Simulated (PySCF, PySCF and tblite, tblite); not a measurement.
# PhCF2CH3 (C₈H₈F₂): conformers and averaged spectra

Which conformers does PhCF2CH3 (C₈H₈F₂) (`CC(F)(F)c1ccccc1`) populate, and what do their averaged NMR parameters look like?

Programs: PySCF 2.14.0 with density-fitted response routines of our own, and tblite 0.8.0. All values are computed, except where a source is named. Atoms count from 0 throughout.

### Step 1. The starting structure

18 atoms, charge 0, multiplicity 1; geometry from: MMFF94s geometry.

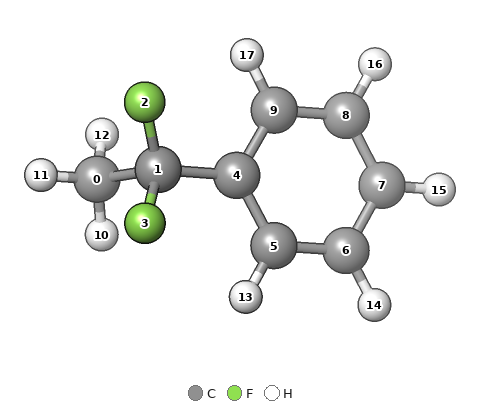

The starting geometry (carbon grey, fluorine green, hydrogen white), atoms numbered.

### Step 2. GFN2-xTB relaxation, conformer 1

Job settings and geometry (Å):

```
{"job": {"xc": "GFN2-xTB", "basis": "xTB", "kind": "relax"}, "charge": 0, "multiplicity": 1}
C      2.476600     0.045300     0.524900
C      1.587300     0.086700    -0.727000
F      1.918300     1.209000    -1.412400
F      1.973200    -0.946900    -1.529500
C      0.123200     0.019000    -0.348900
C     -0.535000    -1.215700    -0.238700
C     -1.878900    -1.268100     0.111400
C     -2.582800    -0.090100     0.354300
C     -1.946800     1.135900     0.233300
C     -0.606400     1.196700    -0.114600
H      2.316600    -0.877400     1.093100
H      3.520200     0.090500     0.241000
H      2.261200     0.903300     1.191000
H      0.015500    -2.141800    -0.425900
H     -2.382100    -2.224400     0.204000
H     -3.643500    -0.138300     0.633100
H     -2.506200     2.059800     0.413400
H     -0.119000     2.162700    -0.214100
```

The run is started by

```console
$ OMP_NUM_THREADS=1 python ens_run.py task.json out
```

The driver reads the study from task.json and runs its stages one after another.

Output:

```text
step      E/eV     max force
  0    -834.51323    1.169
  1    -834.55749    0.454
  2    -834.57341    0.325
  3    -834.58169    0.252
  4    -834.58632    0.147
  5    -834.58855    0.121
  6    -834.59041    0.107
  7    -834.59218    0.098
  8    -834.59332    0.064
  9    -834.59383    0.046
 10    -834.59409    0.040
 11    -834.59409    0.040
 12    -834.59419    0.028
 13    -834.59436    0.022
 14    -834.59440    0.021
 15    -834.59446    0.016
 16    -834.59450    0.015
 17    -834.59454    0.016
 18    -834.59457    0.012
 19    -834.59459    0.011
 20    -834.59461    0.011
 21    -834.59462    0.010
 22    -834.59464    0.007
 23    -834.59465    0.007
 24    -834.59465    0.007
 25    -834.59466    0.010
 26    -834.59467    0.008
 27    -834.59467    0.005
 28    -834.59468    0.005
 29    -834.59468    0.005
 30    -834.59468    0.004
 31    -834.59469    0.003
```

Gain 0.081 eV; displacement 0.03 Å root mean square.

GFN2-xTB relaxation, conformer 2:

Job settings and geometry (Å):

```
{"job": {"xc": "GFN2-xTB", "basis": "xTB", "kind": "relax"}, "charge": 0, "multiplicity": 1}
C      2.554900    -0.537200     0.494800
C      1.604300     0.589300     0.056100
F      1.872300     1.644500     0.893900
F      2.028100     1.002200    -1.180100
C      0.127600     0.249500     0.060000
C     -0.773000     1.260900    -0.343300
C     -2.143400     1.033200    -0.381700
C     -2.641900    -0.212600    -0.017800
C     -1.772100    -1.234200     0.371300
C     -0.402700    -1.001400     0.412200
H      3.579700    -0.182600     0.465000
H      2.338200    -0.860900     1.523100
H      2.472900    -1.394500    -0.166200
H     -0.382000     2.241900    -0.624400
H     -2.823300     1.832800    -0.682700
H     -3.721900    -0.398500    -0.038100
H     -2.170800    -2.202000     0.651200
H      0.244300    -1.823900     0.719700
```

Output:

```text
step      E/eV     max force
  0    -834.45011    1.286
  1    -834.49495    0.402
  2    -834.51359    0.318
  3    -834.52640    0.320
  4    -834.53175    0.167
  5    -834.53465    0.139
  6    -834.53708    0.126
  7    -834.53971    0.109
  8    -834.54149    0.092
  9    -834.54235    0.062
 10    -834.54280    0.049
 11    -834.54312    0.041
 12    -834.54332    0.037
 13    -834.54332    0.037
 14    -834.54338    0.022
 15    -834.54350    0.021
 16    -834.54356    0.022
 17    -834.54366    0.021
 18    -834.54372    0.017
 19    -834.54377    0.017
 20    -834.54380    0.012
 21    -834.54381    0.010
 22    -834.54383    0.010
 23    -834.54384    0.009
 24    -834.54385    0.006
 25    -834.54385    0.005
 26    -834.54385    0.003
```

The energy fell by 0.094 eV, and the atoms moved 0.03 Å (root mean square).

### Step 3. DFT optimisation, start 1: PBE0-D3(BJ)/def2-SVP

Job settings and geometry (Å):

```
{"job": {"kind": "geom", "xc": "PBE0", "basis": "def2-SVP", "d3": "d3bj", "grid": 1, "maxiter": 40}, "charge": 0, "multiplicity": 1}
C      2.471510     0.044911     0.543014
C      1.580373     0.081475    -0.690512
F      1.859421     1.209108    -1.414665
F      1.922348    -0.949217    -1.523953
C      0.110295     0.021340    -0.350009
C     -0.524117    -1.207767    -0.233971
C     -1.862349    -1.260779     0.112777
C     -2.567025    -0.092176     0.347545
C     -1.933040     1.133314     0.231262
C     -0.595008     1.193524    -0.115102
H      2.292951    -0.877887     1.087504
H      3.513923     0.091451     0.235859
H      2.240307     0.895290     1.178081
H      0.027576    -2.115452    -0.427427
H     -2.355054    -2.217593     0.198003
H     -3.611624    -0.136331     0.617582
H     -2.481009     2.046395     0.408889
H     -0.098237     2.146711    -0.216534
```

Output:

```text
step      E/eV     max force
  0    -13835.60408   0.8352
  1    -13835.65530   0.1598
  2    -13835.65633   0.0332
  3    -13835.65647   0.0050
```

Run time: 57 s. Hardware: 1 thread of Intel Xeon Platinum 8488C, shared host; peak memory 0.76 GiB.

The energy fell by 0.052 eV, and the atoms moved 0.03 Å (root mean square).

### Step 4. DFT optimisation, start 2: PBE0-D3(BJ)/def2-SVP

Job settings and geometry (Å):

```
{"job": {"kind": "geom", "xc": "PBE0", "basis": "def2-SVP", "d3": "d3bj", "grid": 1, "maxiter": 40}, "charge": 0, "multiplicity": 1}
C      2.539098    -0.549513     0.499141
C      1.595489     0.558317     0.072200
F      1.804041     1.651408     0.880287
F      1.968621     0.999597    -1.175710
C      0.115930     0.241828     0.054533
C     -0.752916     1.255045    -0.337259
C     -2.116244     1.029178    -0.372593
C     -2.621601    -0.210027    -0.017306
C     -1.759302    -1.220204     0.372159
C     -0.392866    -0.999475     0.409531
H      3.557307    -0.168277     0.457820
H      2.313339    -0.852570     1.517253
H      2.446831    -1.392694    -0.178962
H     -0.350129     2.218188    -0.612671
H     -2.783619     1.821083    -0.677461
H     -3.686131    -0.388962    -0.043456
H     -2.149998    -2.187956     0.649687
H      0.263392    -1.798648     0.715823
```

Output:

```text
step      E/eV     max force
  0    -13835.54192   0.8236
  1    -13835.58559   0.1507
  2    -13835.58626   0.0370
  3    -13835.58643   0.0166
```

It took 61 s on 1 thread of Intel Xeon Platinum 8488C, shared host; peak memory 0.76 GiB.

Relaxing gained 0.045 eV and moved the atoms by 0.02 Å on average (rms).

### Step 5. Shieldings, conformer 1: WP04/pcSseg-1 in chloroform

Job settings and geometry (Å):

```
{"job": {"xc": "WP04", "basis": "pcSseg-1", "solvent": "chloroform", "kind": "nmr", "pop": true}, "charge": 0, "multiplicity": 1}
C      2.490745     0.063226     0.533021
C      1.590120     0.070536    -0.678323
F      1.847616     1.193980    -1.404233
F      1.918676    -0.986578    -1.472260
C      0.115874     0.013887    -0.350904
C     -0.533068    -1.217907    -0.250970
C     -1.880941    -1.269543     0.097779
C     -2.585037    -0.092395     0.346674
C     -1.938467     1.138588     0.241364
C     -0.591038     1.193095    -0.107846
H      2.329157    -0.853640     1.114962
H      3.537778     0.108582     0.201383
H      2.270285     0.930436     1.169417
H      0.020234    -2.135400    -0.460717
H     -2.385787    -2.235736     0.169421
H     -3.642336    -0.133950     0.618681
H     -2.488772     2.063998     0.426724
H     -0.083797     2.155139    -0.205827
```

Output:

```text
coarse grid: 15824 points
cycle   1  E = -520.0491059844  dE =  1.370e+00  |g| = 1.157e+00  |ddm| = 4.197e+00
cycle   2  E = -519.7985602592  dE =  2.505e-01  |g| = 1.725e+00  |ddm| = 2.027e+00
cycle   3  E = -520.2677489237  dE = -4.692e-01  |g| = 1.930e-01  |ddm| = 1.265e+00
cycle   4  E = -520.2756071931  dE = -7.858e-03  |g| = 6.944e-02  |ddm| = 2.283e-01
cycle   5  E = -520.2766548685  dE = -1.048e-03  |g| = 3.043e-02  |ddm| = 8.335e-02
cycle   6  E = -520.2768942298  dE = -2.394e-04  |g| = 6.032e-03  |ddm| = 2.809e-02
cycle   7  E = -520.2769027492  dE = -8.519e-06  |g| = 1.795e-03  |ddm| = 6.145e-03
final grid: 155848 points
cycle   8  E = -520.3830348163  dE = -7.953e-05  |g| = 1.017e-02  |ddm| = 6.006e-02
cycle   9  E = -520.3830166729  dE =  1.814e-05  |g| = 1.441e-02  |ddm| = 2.045e-02
cycle  10  E = -520.3830574038  dE = -4.073e-05  |g| = 1.441e-03  |ddm| = 1.150e-02
cycle  11  E = -520.3830577978  dE = -3.940e-07  |g| = 2.976e-04  |ddm| = 1.353e-03
cycle  12  E = -520.3830578146  dE = -1.683e-08  |g| = 1.162e-04  |ddm| = 3.141e-04
cycle  13  E = -520.3830578174  dE = -2.795e-09  |g| = 4.330e-05  |ddm| = 1.257e-04
cycle  14  E = -520.3830578178  dE = -4.247e-10  |g| = 1.540e-05  |ddm| = 4.606e-05
converged SCF energy = -520.3830578178

GIAO shielding tensors (ppm)
atom      isotropic    diamagn.    paramagn.     s11        s22        s33       span
  0 C      141.806     251.108    -109.302    124.668    131.526    169.223     44.556
  1 C       41.722     242.428    -200.706     26.732     36.164     62.269     35.537
  2 F      294.271     478.263    -183.992    196.758    332.927    353.129    156.371
  3 F      296.010     478.265    -182.255    199.730    334.335    353.967    154.237
  4 C       27.855     265.911    -238.056    -64.295      5.494    142.366    206.661
  5 C       41.712     251.490    -209.778    -63.738     23.048    165.824    229.562
  6 C       38.770     254.795    -216.025    -71.081     23.274    164.117    235.198
  7 C       37.137     254.160    -217.022    -73.657     20.950    164.120    237.777
  8 C       38.700     254.794    -216.095    -71.267     23.263    164.103    235.369
  9 C       41.525     251.652    -210.128    -63.977     22.985    165.567    229.545
 10 H       29.909      30.769      -0.859     26.079     29.223     34.426      8.348
 11 H       29.422      26.572       2.850     26.522     26.662     35.082      8.560
 12 H       29.882      30.809      -0.926     25.972     29.282     34.394      8.422
 13 H       24.096      33.406      -9.311     19.895     22.651     29.741      9.846
 14 H       24.169      29.962      -5.793     20.695     24.601     27.211      6.516
 15 H       24.171      28.998      -4.827     20.907     24.717     26.888      5.981
 16 H       24.166      29.993      -5.827     20.699     24.585     27.214      6.515
 17 H       24.111      33.407      -9.296     19.973     22.636     29.723      9.750
```

Wall time 39 s (1 thread of Intel Xeon Platinum 8488C, shared host); peak memory 1.1 GiB.

In short: HOMO -8.60 eV, LUMO -2.67 eV; dipole 2.96 D.

### Step 6. Single-point energy, conformer 1: PBE0/def2-SVPD in chloroform

The job, as its differences from that of step 5:

```diff
@@ -1,2 +1,2 @@
-{"job": {"xc": "WP04", "basis": "pcSseg-1", "solvent": "chloroform", "kind": "nmr", "pop": true}, "charge": 0, "multiplicity": 1}
+{"job": {"xc": "PBE0", "basis": "def2-SVPD", "solvent": "chloroform", "kind": "sp"}, "charge": 0, "multiplicity": 1}
 C      2.490745     0.063226     0.533021
```

Output:

```text
coarse grid: 15824 points
cycle   1  E = -508.3002923091  dE =  1.462e+00  |g| = 6.900e-01  |ddm| = 1.786e+01
cycle   2  E = -508.2365312381  dE =  6.376e-02  |g| = 9.440e-01  |ddm| = 3.907e+00
cycle   3  E = -508.3920588976  dE = -1.555e-01  |g| = 8.638e-02  |ddm| = 2.629e+00
cycle   4  E = -508.3934459910  dE = -1.387e-03  |g| = 4.042e-02  |ddm| = 3.791e-01
cycle   5  E = -508.3938394099  dE = -3.934e-04  |g| = 1.127e-02  |ddm| = 1.497e-01
cycle   6  E = -508.3938710866  dE = -3.168e-05  |g| = 3.080e-03  |ddm| = 4.410e-02
cycle   7  E = -508.3938734838  dE = -2.397e-06  |g| = 4.075e-04  |ddm| = 1.033e-02
final grid: 155848 points
cycle   8  E = -508.4670230296  dE = -5.096e-05  |g| = 7.875e-03  |ddm| = 4.630e-01
cycle   9  E = -508.4670182276  dE =  4.802e-06  |g| = 9.665e-03  |ddm| = 6.691e-02
cycle  10  E = -508.4670380437  dE = -1.982e-05  |g| = 1.057e-03  |ddm| = 3.067e-02
cycle  11  E = -508.4670382411  dE = -1.973e-07  |g| = 2.302e-04  |ddm| = 2.728e-03
cycle  12  E = -508.4670382501  dE = -9.024e-09  |g| = 9.256e-05  |ddm| = 1.157e-03
cycle  13  E = -508.4670382521  dE = -2.014e-09  |g| = 3.389e-05  |ddm| = 3.780e-04
cycle  14  E = -508.4670382524  dE = -3.049e-10  |g| = 7.505e-06  |ddm| = 1.362e-04
converged SCF energy = -508.4670382524
```

Wall time 30 s (1 thread of Intel Xeon Platinum 8488C, shared host); peak memory 1.1 GiB.

Key values: HOMO -7.53 eV, LUMO -0.63 eV; dipole 2.89 D.

### Step 7. Shieldings, conformer 2: WP04/pcSseg-1 in chloroform

Job settings and geometry (Å):

```
{"job": {"xc": "WP04", "basis": "pcSseg-1", "solvent": "chloroform", "kind": "nmr", "pop": false}, "charge": 0, "multiplicity": 1}
C      2.539894    -0.537356     0.506962
C      1.604763     0.556455     0.064621
F      1.805363     1.648532     0.860462
F      1.969234     0.955479    -1.190335
C      0.124873     0.244399     0.051907
C     -0.750558     1.266274    -0.332241
C     -2.121856     1.039921    -0.366216
C     -2.633407    -0.211044    -0.016298
C     -1.766284    -1.230720     0.365888
C     -0.389901    -1.003867     0.399792
H      3.564283    -0.144934     0.461825
H      2.319841    -0.843413     1.537561
H      2.462091    -1.405557    -0.159932
H     -0.345167     2.243012    -0.603987
H     -2.798133     1.843483    -0.666885
H     -3.710982    -0.389248    -0.042112
H     -2.160141    -2.211849     0.640736
H      0.277329    -1.813248     0.701267
```

Output:

```text
coarse grid: 15824 points
cycle   1  E = -520.0463859116  dE =  1.367e+00  |g| = 1.163e+00  |ddm| = 4.251e+00
cycle   2  E = -519.7924632701  dE =  2.539e-01  |g| = 1.737e+00  |ddm| = 1.980e+00
cycle   3  E = -520.2671974731  dE = -4.747e-01  |g| = 1.896e-01  |ddm| = 1.228e+00
cycle   4  E = -520.2747787631  dE = -7.581e-03  |g| = 6.732e-02  |ddm| = 2.223e-01
cycle   5  E = -520.2757399173  dE = -9.612e-04  |g| = 3.086e-02  |ddm| = 8.263e-02
cycle   6  E = -520.2759879685  dE = -2.481e-04  |g| = 5.929e-03  |ddm| = 2.851e-02
cycle   7  E = -520.2759961976  dE = -8.229e-06  |g| = 1.752e-03  |ddm| = 5.945e-03
final grid: 155848 points
cycle   8  E = -520.3817707266  dE = -8.160e-05  |g| = 1.179e-02  |ddm| = 7.832e-02
cycle   9  E = -520.3817461513  dE =  2.458e-05  |g| = 1.692e-02  |ddm| = 2.284e-02
cycle  10  E = -520.3818001003  dE = -5.395e-05  |g| = 1.591e-03  |ddm| = 1.257e-02
cycle  11  E = -520.3818005884  dE = -4.882e-07  |g| = 3.272e-04  |ddm| = 1.455e-03
cycle  12  E = -520.3818006084  dE = -1.998e-08  |g| = 1.276e-04  |ddm| = 3.409e-04
cycle  13  E = -520.3818006119  dE = -3.445e-09  |g| = 5.126e-05  |ddm| = 1.421e-04
cycle  14  E = -520.3818006125  dE = -6.435e-10  |g| = 1.567e-05  |ddm| = 5.387e-05
converged SCF energy = -520.3818006125

GIAO shielding tensors (ppm)
atom      isotropic    diamagn.    paramagn.     s11        s22        s33       span
  0 C      148.774     250.613    -101.839    135.558    140.641    170.124     34.566
  1 C       43.732     243.966    -200.234     29.998     46.730     54.469     24.471
  2 F      277.977     479.652    -201.675    185.420    305.784    342.726    157.306
  3 F      276.271     480.335    -204.064    183.873    303.779    341.161    157.287
  4 C       29.565     264.270    -234.705    -63.401      4.875    147.221    210.622
  5 C       38.477     250.893    -212.416    -68.587     17.700    166.319    234.906
  6 C       38.154     255.004    -216.850    -72.281     22.883    163.860    236.141
  7 C       36.150     254.411    -218.261    -74.890     19.398    163.942    238.832
  8 C       39.390     254.459    -215.068    -70.183     24.658    163.696    233.878
  9 C       42.130     253.507    -211.377    -61.368     24.710    163.047    224.415
 10 H       29.408      25.951       3.456     25.542     28.102     34.580      9.038
 11 H       29.456      30.475      -1.019     25.748     28.012     34.609      8.861
 12 H       29.418      30.872      -1.454     25.661     28.022     34.569      8.908
 13 H       23.790      32.343      -8.553     19.628     22.192     29.550      9.922
 14 H       24.104      29.573      -5.470     20.636     24.463     27.212      6.576
 15 H       24.134      28.910      -4.775     20.894     24.615     26.893      5.998
 16 H       24.200      30.323      -6.124     20.689     24.629     27.282      6.593
 17 H       24.216      34.935     -10.720     19.723     23.035     29.888     10.164
```

It took 36 s on 1 thread of Intel Xeon Platinum 8488C, shared host; peak memory 1.3 GiB.

This run: HOMO -8.59 eV, LUMO -2.78 eV; dipole 2.98 D.

### Step 8. Single-point energy, conformer 2: PBE0/def2-SVPD in chloroform

The job, as its differences from that of step 7:

```diff
@@ -1,2 +1,2 @@
-{"job": {"xc": "WP04", "basis": "pcSseg-1", "solvent": "chloroform", "kind": "nmr", "pop": false}, "charge": 0, "multiplicity": 1}
+{"job": {"xc": "PBE0", "basis": "def2-SVPD", "solvent": "chloroform", "kind": "sp"}, "charge": 0, "multiplicity": 1}
 C      2.539894    -0.537356     0.506962
```

Output:

```text
coarse grid: 15824 points
cycle   1  E = -508.2982923673  dE =  1.458e+00  |g| = 6.932e-01  |ddm| = 2.056e+01
cycle   2  E = -508.2330626281  dE =  6.523e-02  |g| = 9.524e-01  |ddm| = 4.457e+00
cycle   3  E = -508.3908359775  dE = -1.578e-01  |g| = 8.484e-02  |ddm| = 2.247e+00
cycle   4  E = -508.3921748635  dE = -1.339e-03  |g| = 3.950e-02  |ddm| = 3.717e-01
cycle   5  E = -508.3925470574  dE = -3.722e-04  |g| = 1.143e-02  |ddm| = 1.514e-01
cycle   6  E = -508.3925798593  dE = -3.280e-05  |g| = 3.050e-03  |ddm| = 4.038e-02
cycle   7  E = -508.3925822036  dE = -2.344e-06  |g| = 4.352e-04  |ddm| = 1.180e-02
final grid: 155848 points
cycle   8  E = -508.4659438332  dE = -5.648e-05  |g| = 8.803e-03  |ddm| = 3.965e-01
cycle   9  E = -508.4659373743  dE =  6.459e-06  |g| = 1.095e-02  |ddm| = 1.082e-01
cycle  10  E = -508.4659622153  dE = -2.484e-05  |g| = 1.157e-03  |ddm| = 4.085e-02
cycle  11  E = -508.4659624583  dE = -2.429e-07  |g| = 2.438e-04  |ddm| = 3.968e-03
cycle  12  E = -508.4659624687  dE = -1.042e-08  |g| = 9.242e-05  |ddm| = 1.651e-03
cycle  13  E = -508.4659624706  dE = -1.911e-09  |g| = 3.710e-05  |ddm| = 3.952e-04
cycle  14  E = -508.4659624709  dE = -3.661e-10  |g| = 7.921e-06  |ddm| = 1.529e-04
converged SCF energy = -508.4659624709
```

It took 30 s on 1 thread of Intel Xeon Platinum 8488C, shared host; peak memory 1.1 GiB.

In short: HOMO -7.53 eV, LUMO -0.73 eV; dipole 2.87 D.

(Part 1 of 3 ends here.)
